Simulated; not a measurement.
# Sb on Au(110), hollow start, 2x2 cell: work function, bands and core levels, part 2 of 3

What would XPS and UPS show for Sb on Au(110), hollow start, 2x2 cell? Spin–orbit coupling is left out of the bands throughout.

DFT, PBE, plane-wave PAW, scalar-relativistic; PAW set soft_1.

So far, work function, upper face (eV): step 2 (the clean face) 4.98.

## Step 3: Relaxing the atoms

System of this step: SbAu20. The cell holds 21 atoms: 1 Sb and 20 Au. Its edges and angles: a = 8.320 Å, b = 5.883 Å, c = 22.633 Å, α = 90.0°, β = 90.0°, γ = 90.0°. It derives from Au. How the cell was made: adsorbate; added: Sb; site: hollow; coverage 0.25 monolayer; cell: 2x2; on one face. Regions: ad, 1 atom (1 Sb); L1, 4 atoms (4 Au); L2, 4 atoms (4 Au); L3, 4 atoms (4 Au); rest, 8 atoms (8 Au). Vacuum lies along c.

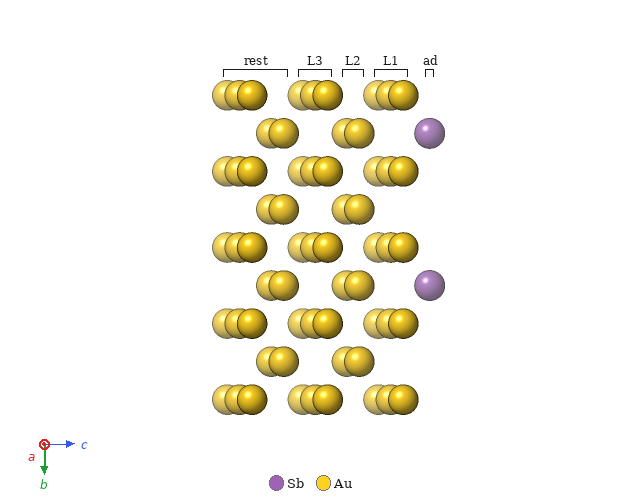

The cell of this step (antimony purple, gold yellow). 1×2×1 cells are drawn. Some periodic images of atoms are drawn too.

The cut or typed positions aren't at rest, and spectra shift with geometry, so the relaxation comes first. 12 atoms are held to stand for the bulk. A dipole correction cancels the field between unlike faces.

input.yaml

```yaml
crystal:
  lattice:
    - [8.32, 0.0, 0.0]
    - [0.0, 5.8831284195, 0.0]
    - [0.0, 0.0, 22.6331284195]
  atoms:
    - { symbol: Sb, position: [0.251191765, 0.25, 0.668627339] }
    - { symbol: Au, position: [0.0, 0.0, 0.591307051] }
    - { symbol: Au, position: [0.5, 0.0, 0.591307051] }
    - { symbol: Au, position: [0.0, 0.5, 0.591307051] }
    - { symbol: Au, position: [0.5, 0.5, 0.591307051] }
    - { symbol: Au, position: [0.25, 0.25, 0.526323454] }
    - { symbol: Au, position: [0.75, 0.25, 0.526323454] }
    - { symbol: Au, position: [0.25, 0.75, 0.526323454] }
    - { symbol: Au, position: [0.75, 0.75, 0.526323454] }
    - { symbol: Au, position: [0.0, 0.0, 0.461339856] }
    - { symbol: Au, position: [0.5, 0.0, 0.461339856] }
    - { symbol: Au, position: [0.0, 0.5, 0.461339856] }
    - { symbol: Au, position: [0.5, 0.5, 0.461339856] }
    - { symbol: Au, position: [0.25, 0.25, 0.396356259] }
    - { symbol: Au, position: [0.75, 0.25, 0.396356259] }
    - { symbol: Au, position: [0.25, 0.75, 0.396356259] }
    - { symbol: Au, position: [0.75, 0.75, 0.396356259] }
    - { symbol: Au, position: [0.0, 0.0, 0.331372661] }
    - { symbol: Au, position: [0.5, 0.0, 0.331372661] }
    - { symbol: Au, position: [0.0, 0.5, 0.331372661] }
    - { symbol: Au, position: [0.5, 0.5, 0.331372661] }
kpoints:
  mp_grid: { grid: [4, 6, 1] }
scf:
  occupations: { method: fermi_dirac, width: 0.05 }
  n_extra_bands: 16
hamiltonian:
  xc: pbe
  pseudopotentials: { kind: paw, paw: { folder: soft_1 } }
output:
  forces: true
  write_potential: true
  volumetric_format: []
efield:
  axis: 3
  dipole_correction: true
relax:
  f_tol: 0.03
  max_steps: 45
  constraints: [{ sites: [9, 10, 11, 12, 13, 14, 15, 16, 17, 18, 19, 20] }]
```

On the command line:

```console
dft run input.yaml --threads 8 --pin off --max-ram 40960MiB --backend cuda --events-out ev --progress --plain --runs-dir out
```

Numbers of over 12 decimals in the logs are rounded to 6 here.

The program printed:

```text
[...]
concurrent solve slots: 6 of 8 are kept, ahead of what memory takes: no pass of the eigensolver takes more rounds on 6
[...]
Crystal: 21 atoms, lattice volume = 1107.838 Å³
Basis set: ecut = 420 eV, 21583 PW (Γ), exchange–correlation on 120×80×320 points (8 copies of the dense FFT grid, shifted against one another)
Bands: 214, of which v1, the nominal top of the filled ones, is band 198 counted from 1 (197 counted from 0)
Symmetry: 2 space group operations
[...]
k-points: 12 of 24 (time reversal used)
[...]
SCF iter   1: F=—  HF=-269507.947180 eV  |F-HF|=—  |Δ(HF+E_count)|=         —  Δρ=3.59e-2  dr2=1.94e1  ethr=3.10e-3  p=-0.000 e·Å  D=-5.52e-7 V/Å  ΔV_dip=0.00 eV  dr2_dipole=2.18e-1  V_vac-E_F(+/−)=4.40/4.40 eV  ⟨swp⟩=6.4  Hψ=10494  notcnv=0  defer=4
[...]
SCF iter   2: F=—  HF=-269508.072046 eV  |F-HF|=—  |Δ(HF+E_count)|=   1.25e-1  Δρ=3.70e-2  dr2=1.52e1  ethr=3.10e-3  p=0.057 e·Å  D=9.37e-3 V/Å  ΔV_dip=-0.21 eV  dr2_dipole=1.49e-1  V_vac-E_F(+/−)=4.72/4.93 eV  ⟨swp⟩=3.0  Hψ=6586  notcnv=0  defer=55
[...]
SCF iter   7: F=-269503.282475 eV  HF=-269503.282469 eV  |F-HF|=6.46e-6  |Δ(HF+E_count)|=   1.75e-5  Δρ=3.08e-5  dr2=1.39e-5  ethr=5.70e-9  p=0.096 e·Å  D=1.56e-2 V/Å  ΔV_dip=-0.35 eV  dr2_dipole=3.30e-7  V_vac-E_F(+/−)=4.60/4.95 eV  ⟨swp⟩=10.9  Hψ=27134  notcnv=0
SCF 1 converged in 7 iterations: F = -269503.282475 eV  dr2 = 1.39e-5
[...]
relax step   1: F+E_penalty+E_count = -269503.28247516 eV  Δ(F+E_penalty+E_count) = +0.000e0 eV  max|allowed force component| = 2.041e0 eV/Å  Δτ_max = 0.0000 Å  (7 SCF iters, dr2 threshold 2.25e-5 eV, accepted)
[...]
SCF 2 converged in 5 iterations: F = -269503.715244 eV  dr2 = 3.75e-5
relax step   2: F+E_penalty+E_count = -269503.71524438 eV  Δ(F+E_penalty+E_count) = -4.328e-1 eV  max|allowed force component| = 1.343e0 eV/Å  Δτ_max = 0.1981 Å  (5 SCF iters, dr2 threshold 1.00e-4 eV, accepted)
[...]
SCF 3 converged in 5 iterations: F = -269503.927619 eV  dr2 = 4.32e-5
relax step   3: F+E_penalty+E_count = -269503.92761856 eV  Δ(F+E_penalty+E_count) = -2.124e-1 eV  max|allowed force component| = 3.736e-1 eV/Å  Δτ_max = 0.1949 Å  (5 SCF iters, dr2 threshold 1.00e-4 eV, accepted)
[...]
relax step   4: F+E_penalty+E_count = -269503.97097073 eV  Δ(F+E_penalty+E_count) = -4.335e-2 eV  max|allowed force component| = 8.713e-2 eV/Å  Δτ_max = 0.1453 Å  (6 SCF iters, dr2 threshold 1.08e-5 eV, accepted)
[...]
SCF 5 converged in 7 iterations: F = -269503.974748 eV  dr2 = 2.04e-8
[...]
relax step   5: F+E_penalty+E_count = -269503.97474772 eV  Δ(F+E_penalty+E_count) = -3.777e-3 eV  max|allowed force component| = 1.600e-2 eV/Å  Δτ_max = 0.0351 Å  (7 SCF iters, accepted)
[...]
SCF converged after 7 iterations
[...]
--- Relaxed structure (5 steps of the walk, 5 accepted, 0 SCFs on fresh bases) ---
  F+E_penalty+E_count = -269503.97474772 eV   max|allowed force component| = 1.600e-2 eV/Å
  atoms:
    - { symbol: Sb, position: [0.250046, 0.25, 0.646400] }
    - { symbol: Au, position: [0.00537852, -0.00422855, 0.591689] }
    - { symbol: Au, position: [0.494628, -0.00426744, 0.591684] }
    - { symbol: Au, position: [0.00537852, 0.504229, 0.591689] }
    - { symbol: Au, position: [0.494628, 0.504267, 0.591684] }
    - { symbol: Au, position: [0.250017, 0.25, 0.521739] }
    - { symbol: Au, position: [0.749993, 0.25, 0.530805] }
    - { symbol: Au, position: [0.249985, 0.75, 0.526987] }
    - { symbol: Au, position: [0.750012, 0.75, 0.536740] }
    - { symbol: Au, position: [0.0, 0.0, 0.461340] }
    - { symbol: Au, position: [0.5, 0.0, 0.461340] }
    - { symbol: Au, position: [0.0, 0.5, 0.461340] }
    - { symbol: Au, position: [0.5, 0.5, 0.461340] }
    - { symbol: Au, position: [0.25, 0.25, 0.396356] }
    - { symbol: Au, position: [0.75, 0.25, 0.396356] }
    - { symbol: Au, position: [0.25, 0.75, 0.396356] }
    - { symbol: Au, position: [0.75, 0.75, 0.396356] }
    - { symbol: Au, position: [0.0, 0.0, 0.331373] }
    - { symbol: Au, position: [0.5, 0.0, 0.331373] }
    - { symbol: Au, position: [0.0, 0.5, 0.331373] }
    - { symbol: Au, position: [0.5, 0.5, 0.331373] }
```

Run time: 7.3 s. Hardware: 1 × NVIDIA GB200 with 8 threads of Arm Neoverse V2, shared host; peak memory 1.8 GiB; 23 s of CPU time.

Relaxation path:

```tsv
step	energy less that of the first step (eV)	largest force component (eV/Å)
1	0.0000	2.0407
2	-0.4328	1.3429
3	-0.6451	0.3736
4	-0.6885	0.0871
5	-0.6923	0.0160
```

Forces are held to the 2 operations that the run works with; a distortion that breaks them can't arise in this run.

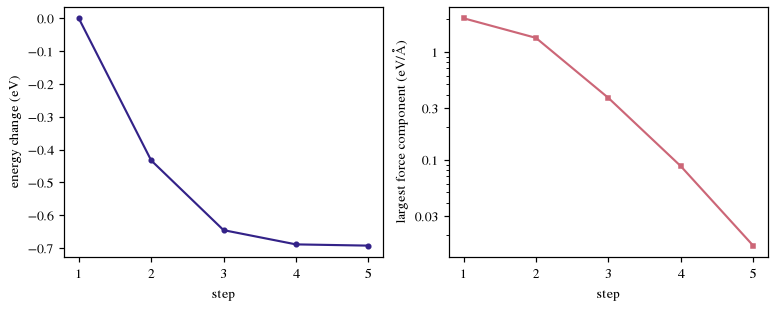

Energy and largest force along the relaxation.

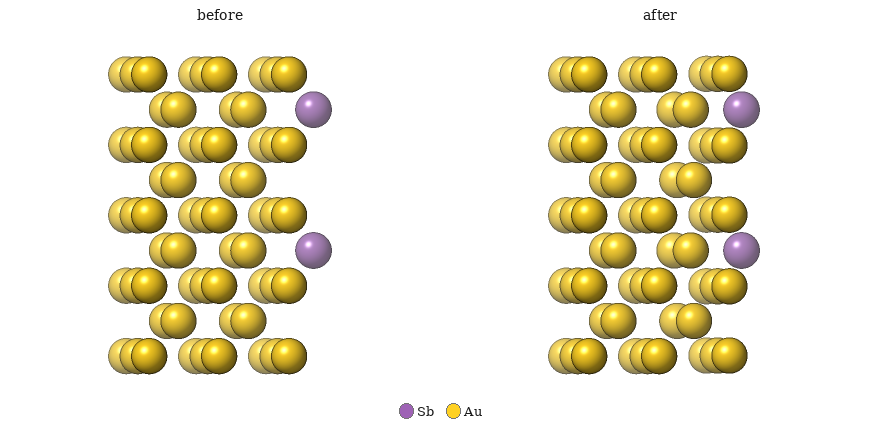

The structure before and after the relaxation, drawn at the same scale.

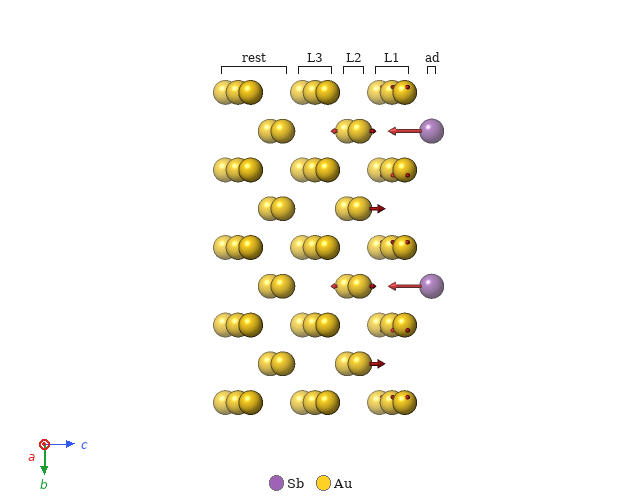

Displacements in the relaxation, exaggerated; the longest in the cell stands for 0.50 Å. 1×2×1 cells are drawn. Some periodic images of atoms are drawn too.

The atoms that moved most (Å):

```tsv
atom	dx	dy	dz	length
Sb1	-0.010	0.000	-0.503	0.503
Au9	0.000	0.000	0.236	0.236
Au6	0.000	0.000	-0.104	0.104
Au7	0.000	0.000	0.101	0.101
Au3	-0.045	-0.025	0.009	0.052
Au5	-0.045	0.025	0.009	0.052
Au2	0.045	-0.025	0.009	0.052
Au4	0.045	0.025	0.009	0.052
```

This step gave:

- free energy: -269503.9747 eV
- energy at zero smearing: -269503.9349 eV
- smearing term TS: 0.07961 eV
- Fermi energy: 3.286 eV
- symmetry operations: 2
- work function, upper face: 4.715 eV
- work function, lower face: 4.984 eV

The relaxation ends 33 meV an atom lower, with a largest force component of 0.016 eV/Å on the free atoms. Between step 2 and this run (21 atoms) the value for the work function, upper face moves from 4.98 eV to 4.72 eV (-5 %).

[end of part 2 of 3]

[Logs are printed without paths, hosts, clocks, repeated set-up lines and the standing remarks that a program may print on its own settings, such as how far it seeks lower states.]

[Hosts, paths, dates, database ids (printed as entryN), source tags and the programs' standing remarks are cut or masked in the printed files.]

[Maps of the electrostatic potential energy from the program leave out the sawtooth potential of an applied field or a dipole correction, so their vacuum need not be flat; work functions include it.]
